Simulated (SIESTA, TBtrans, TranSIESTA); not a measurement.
# Green-function transport: K chain with CO on top of one atom (relaxed at zero bias, lead layers held), part 3 of 4

Wanted: T(E) and the current-voltage curve of K chain with CO on top of one atom (relaxed at zero bias, lead layers held). The current runs along the third cell vector; the first and last atoms are layers of the leads.

SIESTA 5.4.2, TranSIESTA 5.4.2 and TBtrans 5.4.2; LDA, numerical atomic orbitals (DZP), PseudoDojo norm-conserving files converted to PSML; Green functions with half-infinite leads (the session's first sound run).

So far, conductance (G₀): step 5 (T(E) at 0 V, case first run) 0.351. Also open channels of the lead: step 5 1.000.

**6. Self-consistent junction under bias, bias -0.3 V**

This step: LDA, numerical atomic orbitals (DZP), PseudoDojo norm-conserving files converted to PSML; open system by non-equilibrium Green functions (TranSIESTA 5.4.2).

The lower lead's level is set to -0.15 eV and the upper one's to +0.15 eV. The run starts from the density of the voltage before, since a large jump in bias often fails to converge.

DEV.fdf reads:

```
SystemLabel DEV
NumberOfAtoms 11
NumberOfSpecies 3
%block ChemicalSpeciesLabel
  1 19 K
  2 6 C
  3 8 O
%endblock ChemicalSpeciesLabel
LatticeConstant 1.0 Ang
%block LatticeVectors
  9.000000 0.000000 0.000000
  0.000000 9.000000 0.000000
  0.000000 0.000000 36.900000
%endblock LatticeVectors
AtomicCoordinatesFormat Ang
%block AtomicCoordinatesAndAtomicSpecies
  4.500000 4.500000 2.050000 1
  4.500000 4.500000 6.150000 1
  4.503175 4.500000 10.253972 1
  4.521273 4.500000 14.356831 1
  4.205860 4.499999 18.449998 1
  7.061639 4.500000 18.449997 2
  8.216830 4.500001 18.449999 3
  4.521274 4.500000 22.543153 1
  4.503175 4.500000 26.646026 1
  4.500000 4.500000 30.750000 1
  4.500000 4.500000 34.850000 1
%endblock AtomicCoordinatesAndAtomicSpecies
XC.Functional LDA
XC.Authors PW92
PAO.BasisSize DZP
PAO.EnergyShift 0.01 Ry
PAO.SplitNorm 0.15
Mesh.Cutoff 300 Ry
ElectronicTemperature 300 K
Spin non-polarized
MaxSCFIterations 120
SCF.MustConverge true
SCF.DM.Tolerance 0.002
SCF.H.Tolerance 0.03 eV
TS.SCF.DM.Tolerance 0.0001
TS.SCF.H.Tolerance 3.675e-04 Ry
SCF.Mixer.Method Pulay
SCF.Mixer.Weight 0.1
SCF.Mixer.History 4
WriteMullikenPop 1
%block kgrid.MonkhorstPack
  1 0 0 0.0
  0 1 0 0.0
  0 0 5 0.0
%endblock kgrid.MonkhorstPack
%block TS.Elecs
  Left
  Right
%endblock TS.Elecs
%block TS.Elec.Left
  HS ELEC.TSHS
  DM-init bulk
  chemical-potential Left
  semi-inf-direction -A3
  electrode-position 1
  bulk true
  Eta 0.0001 eV
  Out-of-core true
  tbt.Out-of-core false
%endblock TS.Elec.Left
%block TS.Elec.Right
  HS ELEC.TSHS
  DM-init bulk
  chemical-potential Right
  semi-inf-direction +A3
  electrode-position end -1
  bulk true
  Eta 0.0001 eV
  Out-of-core true
  tbt.Out-of-core false
%endblock TS.Elec.Right
%block TS.ChemPots
  Left
  Right
%endblock TS.ChemPots
%block TS.ChemPot.Left
  mu V/2
  contour.eq
    begin
      C-Left
      T-Left
    end
%endblock TS.ChemPot.Left
%block TS.Contour.C-Left
  part circle
  from -60.0 eV + V/2 to -10 kT + V/2
  points 40
  method g-legendre
%endblock TS.Contour.C-Left
%block TS.Contour.T-Left
  part tail
  from prev to inf
  points 10
  method g-fermi
%endblock TS.Contour.T-Left
%block TS.ChemPot.Right
  mu -V/2
  contour.eq
    begin
      C-Right
      T-Right
    end
%endblock TS.ChemPot.Right
%block TS.Contour.C-Right
  part circle
  from -60.0 eV - V/2 to -10 kT - V/2
  points 40
  method g-legendre
%endblock TS.Contour.C-Right
%block TS.Contour.T-Right
  part tail
  from prev to inf
  points 10
  method g-fermi
%endblock TS.Contour.T-Right
TS.Elecs.Neglect.Principal true
TS.Contours.Eq.Pole 2.5 eV
%block TS.Contours.nEq
  neq
%endblock TS.Contours.nEq
%block TS.Contour.nEq.neq
  part line
  from -|V|/2 - 5 kT to |V|/2 + 5 kT
  delta 0.02 eV
  method mid-rule
%endblock TS.Contour.nEq.neq
SaveElectrostaticPotential true
DM.UseSaveDM true
SolutionMethod transiesta
TS.Voltage -0.3 eV
TS.SCF.dQ.Converge false
TS.Contours.nEq.Eta 0.005 eV
```

Started as:

```bash
OMP_NUM_THREADS=1 mpirun -n 4 siesta DEV.fdf > main.scf-0.3.out
```

What it wrote:

```text
[set-up: chosen lines alone; mixer, timer, moment and ruler lines and repeats of a warning are left out throughout]
                           *  WELCOME TO SIESTA  *
reinit: Reading from file DEV.fdf
reinit: System Label: DEV
Semicore shell(s) with  8 electrons included in the valence for K
# WARNING: This information might be incomplete!
siesta: System type = bulk
initatomlists: Number of atoms, orbitals, and projectors:     11   107   183
redata: Spin configuration                          = none
redata: Mesh Cutoff                                 =   300.0000 Ry
redata: Max. number of SCF Iter                     =      120
Total number of electrons:    91.000000
siesta: k-grid: Number of k-points = 3
ts: Voltage                                         =   -0.3000 Volts
ts: Electronic temperature                          =  300.000000 K
ts: Solution method                                 =    BTD
ts:           >> Electrodes <<
ts: >> Left
ts:   Semi-infinite direction for electrode         = negative wrt. E3
ts:   Chemical shift                                =   -0.150000 eV
ts:   Electronic temperature                        =  300.000000 K
ts:   Bulk H, S in electrode region                 =    T
ts: >> Right
ts:   Semi-infinite direction for electrode         = positive wrt. E3
ts:   Chemical shift                                =    0.150000 eV
ts:   Electronic temperature                        =  300.000000 K
ts:   Bulk H, S in electrode region                 =    T
ts:            >> Residual contour <<
ts:    Number of poles                              =   16
ts:    Number of poles                              =   16
ts:          >> Equilibrium contour <<
ts:         >> non-Equilibrium contour <<
 Left principal cell is perfect!
 Right principal cell is perfect!
Attempting to read DM, EDM from TSDE file... Succeeded...
                     *  WELCOME TO TRANSIESTA  *
InitMesh: MESH = 96 x 96 x 400 = 3686400
InitMesh: Mesh cutoff (required, used) =   300.000   314.456 Ry
[...]
transiesta: Charge distribution, target =     91.00000
Total charge                  [Q]  :     91.00312
Device                        [D]  :     54.71050
Left                          [E1] :    17.73490
Left                 / device [C1] :     0.27886
Right                         [E2] :    17.73490
Right                / device [C2] :     0.27885
Other                         [O]  :      0.26510
Excess charge                [dQ]  :  3.12059E-03
ts-q:         D        E1        C1        E2        C2         dQ
ts-q:    54.728    17.735     0.235    17.735     0.309  0.685E-02
[...]
iscf     Eharris(eV)        E_KS(eV)     FreeEng(eV)     dDmax    Ef(eV) dHmax(eV)
ts-scf:    1    -9504.234690    -9504.616598    -9504.616598  0.072851 -2.461512  1.125794
ts-q:    54.694    17.735     0.287    17.735     0.262 -0.220E-01
ts-scf:    2    -9504.301249    -9504.634569    -9504.634569  0.122110 -2.461512  1.160568
ts-q:    54.720    17.735     0.267    17.735     0.285  0.668E-02
ts-scf:    3    -9504.852882    -9504.788193    -9504.788193  0.059940 -2.461512  0.128566
ts-q:    54.700    17.735     0.268    17.735     0.281 -0.161E-01
ts-scf:    4    -9504.680887    -9504.736919    -9504.736919  0.011852 -2.461512  0.125726
ts-q:    54.719    17.735     0.269    17.735     0.282  0.515E-02
ts-scf:    5    -9504.849740    -9504.792933    -9504.792933  0.003189 -2.461512  0.049742
ts-q:    54.715    17.735     0.270    17.735     0.281  0.430E-03
ts-scf:    6    -9504.774643    -9504.784042    -9504.784042  0.001794 -2.461512  0.025974
ts-q:    54.714    17.735     0.271    17.735     0.280  0.784E-03
ts-scf:    7    -9504.795536    -9504.789728    -9504.789728  0.001544 -2.461512  0.020247
ts-q:    54.714    17.735     0.272    17.735     0.280  0.474E-03
ts-scf:    8    -9504.792824    -9504.791335    -9504.791335  0.000924 -2.461512  0.011471
ts-q:    54.714    17.735     0.272    17.735     0.280  0.104E-02
ts-scf:    9    -9504.795157    -9504.793197    -9504.793197  0.000448 -2.461512  0.007604
ts-q:    54.715    17.735     0.272    17.735     0.280  0.200E-02
ts-scf:   10    -9504.795593    -9504.794381    -9504.794381  0.000674 -2.461512  0.003822
ts-q:    54.714    17.735     0.272    17.735     0.280  0.129E-02
ts-scf:   11    -9504.791822    -9504.793119    -9504.793119  0.000264 -2.461512  0.002825
ts-q:    54.714    17.735     0.272    17.735     0.280  0.144E-02
ts-scf:   12    -9504.792765    -9504.792941    -9504.792941  0.000121 -2.461512  0.001383
ts-q:    54.714    17.735     0.272    17.735     0.280  0.133E-02
ts-scf:   13    -9504.791611    -9504.792285    -9504.792285  0.000076 -2.461512  0.000823
SCF Convergence by DM+H criterion
max |DM_out - DM_in|         :     0.0000756119
max |H_out - H_in|      (eV) :     0.0008230632
     Q(TS) - Q(dev)          :     0.0013278760
SCF cycle converged after 13 iterations
[...]
siesta: E_KS(eV) =            -7925.0595
[...]
Max    0.099402    constrained
[...]
Max    0.099402    constrained
[...]
transiesta: Charge distribution, target =     91.00000
Total charge                  [Q]  :     91.00133
Device                        [D]  :     54.71424
Left                          [E1] :    17.73490
Left                 / device [C1] :     0.27192
Right                         [E2] :    17.73490
Right                / device [C2] :     0.28027
Other                         [O]  :      0.26510
Excess charge                [dQ]  :  1.32788E-03
[...]
siesta: Final energy (eV):
siesta:  Band Struct. =   -1781.170700
siesta:       Kinetic =    2906.373495
siesta:       Hartree =    4815.561513
siesta:         Edftu =       0.000000
siesta:       Eso     =       0.000000
siesta:    Ext. field =       0.000000
siesta:         Exch. =   -1495.206714
siesta:         Corr. =    -176.142143
siesta:     Bulk bias =       0.000000
siesta:   Exch.-corr. =   -1671.348857
siesta:  Ion-electron =  -12717.399578
siesta:       Ion-ion =   -1258.246054
siesta:       Ekinion =       0.000000
siesta: D3 dispersion =       0.000000
siesta:         Total =   -7925.059481
ts:         E-dN  =      -0.098679
ts:     Band Stru =   -1054.645408
ts:       Kinetic =    1791.634651
ts:      Ion-elec =  -13182.393537
ts:         Total =   -9504.792285
siesta:         Fermi =      -2.461512
siesta: Atomic forces (eV/Ang):
siesta:      1    0.000007   -0.000000    0.037005
siesta:      2   -0.000551   -0.000000   -0.074174
siesta:      3    0.001783    0.000000    0.053081
siesta:      4    0.013401    0.000000   -0.023605
siesta:      5   -0.003513    0.000000    0.050573
siesta:      6   -0.083449   -0.000000   -0.099402
siesta:      7    0.056810   -0.000000    0.073879
siesta:      8    0.015318    0.000000   -0.027950
siesta:      9    0.001077    0.000000    0.030491
siesta:     10   -0.000457   -0.000000   -0.016578
siesta:     11    0.000005   -0.000000    0.016731
siesta: ----------------------------------------
siesta:    Tot    0.000431   -0.000000    0.020052
[...]
WARNING: BASIS_ENTHALPY and BASIS_HARRIS_ENTHALPY files are deprecated. They will be removed in future releases.
[...]
Mulliken Atomic Populations:
Atom #   charge [q] valence [e]  Species
     1    -0.000084    9.000084  K
     2    -0.003324    9.003324  K
     3     0.012846    8.987154  K
     4    -0.068850    9.068850  K
     5     0.141676    8.858324  K
     6    -0.264209    4.264209  C
     7     0.261724    5.738276  O
     8    -0.087827    9.087827  K
     9     0.014305    8.985695  K
    10    -0.007467    9.007467  K
    11    -0.000119    9.000119  K
--------------------
 Total    -0.001328
dhscf: Vacuum level (max, mean) =    0.084657   -0.081660 eV
[...]
Job completed
Job completed
```

Wall time 9.7 s (4 MPI ranks of Arm Neoverse V2, shared host); peak memory 1.2 GiB.

Numbers from this step:

| Item | Value |
| --- | --- |
| excess charge of the open region | 0.00133 e |

Electrostatic, mean over the points within 1.5 Å of the atoms' projections. Table of potential energy less that at 0 V, bias -0.3 V by z:

```
z (Å)  potential energy less that at 0 V, bias -0.3 V (eV)
  0.0                                               -0.150
  2.5                                               -0.149
  5.0                                               -0.150
  7.5                                               -0.155
 10.0                                               -0.106
 12.5                                              -0.0520
 15.0                                               -0.112
 17.5                                              -0.0447
 20.0                                                0.116
 22.5                                               0.0806
 25.0                                               0.0562
 27.5                                                0.132
 30.0                                                0.150
 32.5                                                0.148
 35.0                                                0.150
```

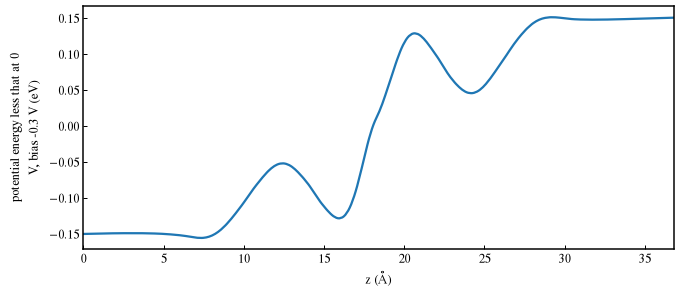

Potential energy less that at 0 V, bias -0.3 V against z.

The open region is not held to a fixed charge; it ends 0.0013 electron over neutrality, which is small.

**7. Transmission and current under bias, bias -0.3 V**

This step: LDA, numerical atomic orbitals (DZP), PseudoDojo norm-conserving files converted to PSML; open system by non-equilibrium Green functions (TBtrans 5.4.2).

The transmission is formed anew from the Hamiltonian under bias, and the current is its integral weighted by the difference of the leads' Fermi functions.

TBT.fdf reads:

```
TS.Voltage -0.3 eV
%block TBT.k
  1 0 0 0.0
  0 1 0 0.0
  0 0 1 0.0
%endblock TBT.k
%block TBT.Contour.line
  from -2.0125 eV to 2.0125 eV
  delta 0.025 eV
  method mid-rule
%endblock TBT.Contour.line
TBT.T.Bulk true
TBT.DOS.Gf true
TBT.T.Eig 3
TBT.Elecs.Eta 0.0001 eV
TBT.DOS.A true
TBT.Current.Orb true
%include DEV.fdf
```

Started as:

```bash
OMP_NUM_THREADS=1 mpirun -n 4 tbtrans TBT.fdf > main.tbt-0.3.out
```

What it wrote:

```text
[set-up: chosen lines alone; mixer, timer, moment and ruler lines and repeats of a warning are left out throughout]
                           *  WELCOME TO TBtrans  *
reinit: Reading from file TBT.fdf
reinit: System Label: DEV
tbt: Number of transport k-points = 1
tbt: Electronic temperature (reference)             =  300.0000 K
tbt: Voltage                                        =   -0.3000 Volts
tbt:           >> Electrodes <<
tbt: >> Left
tbt:   Chemical shift                               =   -0.150000 eV
tbt:   Electronic temperature                       =  300.000000 K
tbt:   Electrode self-energy imaginary Eta          =  0.1000E-03 eV
tbt: >> Right
tbt:   Chemical shift                               =    0.150000 eV
tbt:   Electronic temperature                       =  300.000000 K
tbt:   Electrode self-energy imaginary Eta          =  0.1000E-03 eV
ts:              >> TBtrans contour <<
 Left principal cell is perfect!
 Right principal cell is perfect!
Region (7): [A]-device
  [ 3 -- 9 ]
  [ 1 -- 2 ]
  [ 3 -- 4 ]
  [ 10 -- 11 ]
  [ 8 -- 9 ]
Region (3): [TRI] device region
tbt: [memory] sum of electrode and sparse: 284.738 kB
tbt: Estimated file size of DEV.TBT.nc: 2.834 MB
[...]
Currents (ensure entire Fermi function window):
Left -> Right, V [V] / I [A]: -.300000     V / -.431314E-05 A
Left -> Right, V [V] / P [W]: -.300000     V / -.588384E-06 W
```

The job ended after 0.7 s (4 MPI ranks; peak memory 0.19 GiB).

This step gave:

| Item | Value |
| --- | --- |
| transmission at the Fermi level | 0.3924 |
| current | -8.63e-6 A, both spins |

One spin; bias -0.3 V; set to 0 where a lead has no channel. The transmission by energy, zero at the mean Fermi level:

| energy (eV) | transmission |
| --- | --- |
| -2.000 | 0 |
| -1.800 | 0 |
| -1.600 | 0 |
| -1.400 | 0 |
| -1.200 | 0 |
| -1.000 | 0 |
| -0.800 | 0 |
| -0.600 | 0 |
| -0.500 | 0.473 |
| -0.400 | 0.326 |
| -0.200 | 0.412 |
| -0.125 | 0.423 |
| 0.000 | 0.392 |
| 0.200 | 0.207 |
| 0.400 | 0.00941 |
| 0.600 | 0.143 |
| 0.800 | 0.501 |
| 1.000 | 0.703 |
| 1.200 | 0.766 |
| 1.250 | 0.767 |
| 1.400 | 0.720 |
| 1.600 | 0.209 |
| 1.775 | 0.781 |
| 1.800 | 0.625 |
| 2.000 | 1.22 |

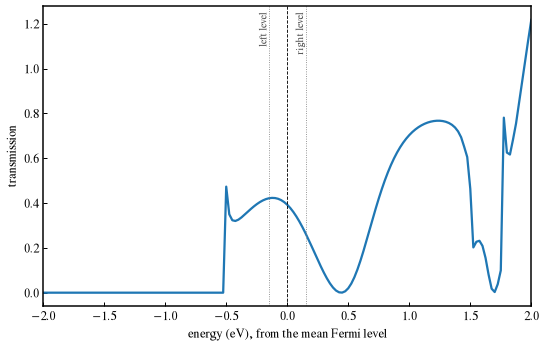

Transmission, plotted against energy.

The current is -8.63 μA for both spins, so I/V is 0.371 G0. TBtrans prints one spin, half of that. By hand: Landauer's sum over the window from -0.15 to 0.15 eV: T at five even points is 0.421, 0.419, 0.392, 0.340, 0.265, Simpson's rule gives a mean of 0.376, and I ≈ 77.48 µS × 0.376 × -0.3 V = -8.73 μA, with sharp Fermi edges.

**8. The open system under bias, bias -0.6 V**

This step: LDA, numerical atomic orbitals (DZP), PseudoDojo norm-conserving files converted to PSML; open system by non-equilibrium Green functions (TranSIESTA 5.4.2).

The bias moves on to -0.6 V from the last converged density.

DEV.fdf: that of step 6 with these lines changed.

```diff
@@ -135,3 +135,3 @@
 SolutionMethod transiesta
-TS.Voltage -0.3 eV
+TS.Voltage -0.6 eV
 TS.SCF.dQ.Converge false
```

Started as:

```bash
OMP_NUM_THREADS=1 mpirun -n 4 siesta DEV.fdf > main.scf-0.6.out
```

What it wrote:

```text
[...]
initatomlists: Number of atoms, orbitals, and projectors:     11   107   183
siesta: k-grid: Number of k-points = 3
ts: Voltage                                         =   -0.6000 Volts
Attempting to read DM, EDM from TSDE file... Succeeded...
InitMesh: MESH = 96 x 96 x 400 = 3686400
[...]
iscf     Eharris(eV)        E_KS(eV)     FreeEng(eV)     dDmax    Ef(eV) dHmax(eV)
[...]
ts-scf:   10    -9504.668615    -9504.669009    -9504.669009  0.000260 -2.461512  0.003734
ts-q:    54.730    17.735     0.262    17.735     0.265 -0.831E-02
[...]
ts-q:    54.730    17.735     0.262    17.735     0.265 -0.842E-02
ts-scf:   13    -9504.667748    -9504.667787    -9504.667787  0.000041 -2.461512  0.000956
[...]
SCF Convergence by DM+H criterion
max |DM_out - DM_in|         :     0.0000406884
max |H_out - H_in|      (eV) :     0.0009561003
     Q(TS) - Q(dev)          :    -0.0084231451
SCF cycle converged after 13 iterations
Total charge                  [Q]  :     90.99158
Excess charge                [dQ]  : -8.42315E-03
siesta:         Total =   -7924.934983
siesta:         Fermi =      -2.461512
dhscf: Vacuum level (max, mean) =    0.235229   -0.087198 eV
Job completed
```

The job ended after 9.4 s (4 MPI ranks; peak memory 1.2 GiB).

Electrostatic, mean over the points within 1.5 Å of the atoms' projections. Table of potential energy less that at 0 V, bias -0.6 V by z:

```csv
z (Å),"potential energy less that at 0 V, bias -0.6 V (eV)"
0,-0.300
5,-0.297
10,-0.206
15,-0.235
20,0.232
25,0.0987
30,0.270
35,0.294
```

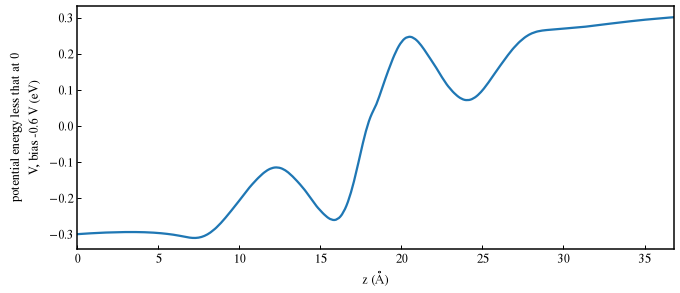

Potential energy less that at 0 V, bias -0.6 V, plotted against z.

The open region is not held to a fixed charge; it ends 0.0084 electron under neutrality, which is small.

**9. Transmission and current under bias, bias -0.6 V**

This step: LDA, numerical atomic orbitals (DZP), PseudoDojo norm-conserving files converted to PSML; open system by non-equilibrium Green functions (TBtrans 5.4.2).

TBT.fdf: that of step 7 with these lines changed.

```diff
@@ -1,2 +1,2 @@
-TS.Voltage -0.3 eV
+TS.Voltage -0.6 eV
 %block TBT.k
```

Started as:

```bash
OMP_NUM_THREADS=1 mpirun -n 4 tbtrans TBT.fdf > main.tbt-0.6.out
```

What it wrote:

```text
[set-up: chosen lines alone; mixer, timer, moment and ruler lines and repeats of a warning are left out throughout]
                           *  WELCOME TO TBtrans  *
reinit: Reading from file TBT.fdf
reinit: System Label: DEV
tbt: Number of transport k-points = 1
tbt: Electronic temperature (reference)             =  300.0000 K
tbt: Voltage                                        =   -0.6000 Volts
tbt:           >> Electrodes <<
tbt: >> Left
tbt:   Chemical shift                               =   -0.300000 eV
tbt:   Electronic temperature                       =  300.000000 K
[...]
tbt:   Chemical shift                               =    0.300000 eV
tbt:   Electronic temperature                       =  300.000000 K
tbt:   Electrode self-energy imaginary Eta          =  0.1000E-03 eV
ts:              >> TBtrans contour <<
 Left principal cell is perfect!
 Right principal cell is perfect!
Region (7): [A]-device
  [ 3 -- 9 ]
  [ 1 -- 2 ]
  [ 3 -- 4 ]
  [ 10 -- 11 ]
  [ 8 -- 9 ]
Region (3): [TRI] device region
tbt: [memory] sum of electrode and sparse: 284.738 kB
tbt: Estimated file size of DEV.TBT.nc: 2.834 MB
[...]
Currents (ensure entire Fermi function window):
Left -> Right, V [V] / I [A]: -.600000     V / -.856414E-05 A
Left -> Right, V [V] / P [W]: -.600000     V / -.257278E-05 W
```

Run time: 0.66 s. Hardware: 4 MPI ranks; peak memory 0.19 GiB.

One spin; bias -0.6 V; set to 0 where a lead has no channel. The transmission by energy, zero at the mean Fermi level:

| energy (eV) | transmission |
| --- | --- |
| -2.0000 | 0 |
| -1.7500 | 0 |
| -1.5000 | 0 |
| -1.2500 | 0 |
| -1.0000 | 0 |
| -0.7500 | 0 |
| -0.5000 | 0 |
| -0.2500 | 0.327 |
| 0.0000 | 0.424 |
| 0.0500 | 0.430 |
| 0.2500 | 0.313 |
| 0.5000 | 0.0302 |
| 0.7500 | 0.174 |
| 1.0000 | 0.553 |
| 1.1750 | 0.631 |
| 1.2500 | 0.605 |
| 1.5000 | 0.217 |
| 1.7500 | 0.699 |
| 1.9250 | 1.49 |
| 2.0000 | 0.866 |

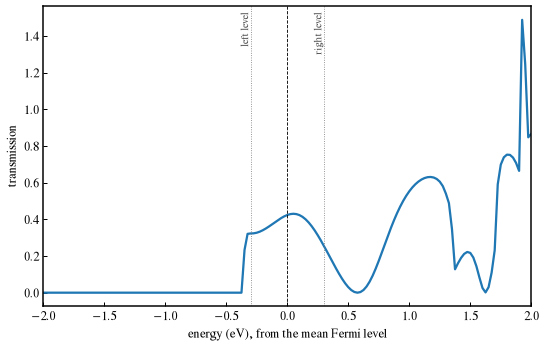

Transmission against energy.

The current is -17.1 μA for both spins, so I/V is 0.368 G0. TBtrans prints one spin, half of that. By hand: Landauer's sum over the window from -0.3 to 0.3 eV: T at five even points is 0.323, 0.361, 0.424, 0.400, 0.256, Simpson's rule gives a mean of 0.373, and I ≈ 77.48 µS × 0.373 × -0.6 V = -17.3 μA, with sharp Fermi edges.

[end of part 3 of 4]

[Logs are printed without paths, hosts, clocks, repeated set-up lines and the standing remarks that a program may print on its own settings, such as how far it seeks lower states.]

[Hosts, paths, dates, database ids (printed as entryN), source tags and the programs' standing remarks are cut or masked in the printed files.]

[The hand estimate by Mott's formula is printed only where it lies within 25 % of the full integral.]
